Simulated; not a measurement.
This input was run:

```
crystal:
  lattice:
    - [3.5691644017, -2.1060290603, 0.0]
    - [3.5691644017, 2.1060290603, 0.0]
    - [0.0, 0.0, 8.8259923663]
  atoms:
    - { symbol: Br, position: [0.8618757112, 0.1381242888, 0.1157946303] }
    - { symbol: Br, position: [0.1381242888, 0.8618757112, 0.8842053697] }
    - { symbol: Br, position: [0.3618757112, 0.6381242888, 0.3842053697] }
    - { symbol: Br, position: [0.6381242888, 0.3618757112, 0.6157946303] }
basis:
  ecutwfc: 600
  ecutrho_ratio: 5
kpoints:
  mp_grid: { grid: [6, 6, 4] }
  band_path:
    path:
      - [[0.0, 0.0, 0.0], [0.5, 0.5, 0.0], [0.33704336, 0.66295664, 0.0]]
      - [[-0.33704336, 0.33704336, 0.0], [0.0, 0.0, 0.0], [0.0, 0.0, 0.5], [-0.33704336, 0.33704336, 0.5]]
      - [[0.33704336, 0.66295664, 0.5], [0.5, 0.5, 0.5], [0.5, 0.5, 0.0]]
      - [[0.0, 0.0, 0.0], [0.0, 0.5, 0.0], [0.0, 0.5, 0.5], [0.0, 0.0, 0.5], [0.5, 0.5, 0.5]]
    npoints: 14
hamiltonian:
  xc: r2scan
scf:
  occupations: { method: gaussian, width: 0.05 }
  n_extra_bands: 11
output:
  forces: true
  stress: true
  eigenvalues: true
  populations: true
  dos: { projected: true, de: 0.02, nscf_kmesh: { grid: [9, 9, 6] } }
  bader: true
```

Predict the main features of the band structure and density of states. The path is Γ–Y–F0|Δ0–Γ–Z–B0|G0–T–Y|Γ–S–R–Z–T.

The material is gapped. The gap along this path is 1.61 eV and direct: both edges lie at Γ. The top valence level at Γ is a single band, not degenerate (spin aside). The top valence band spans 0.9 eV and the lowest conduction band 1.0 eV. The direct gaps are 1.93 eV at Y, 2.95 eV at T and 3.20 eV at S.

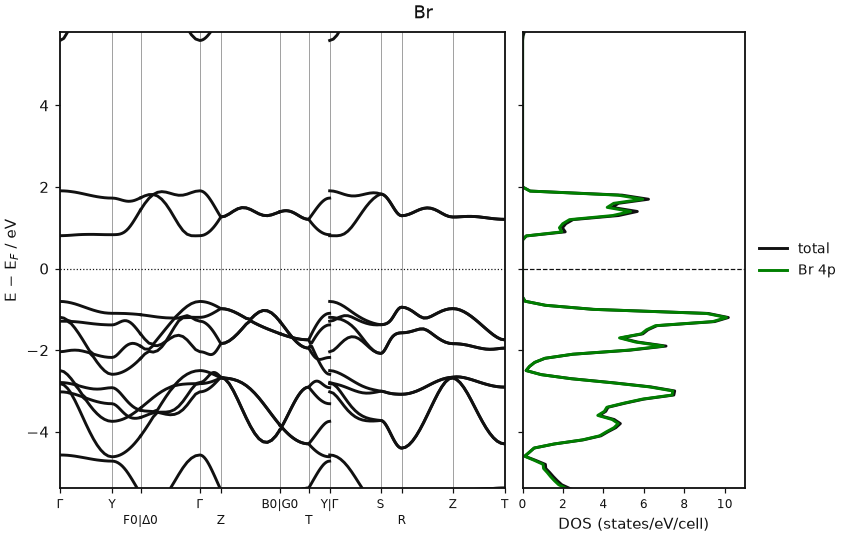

Band structure and density of states. Energies are counted from the Fermi level. The partial curves are projected on Löwdin-orthogonalised atomic shells.

Source: calculation with the program.

A run of the r2SCAN single point behind this (4 atoms in its input) took 21 s of wall time on 4 threads (processor not recorded). The program was a development build.
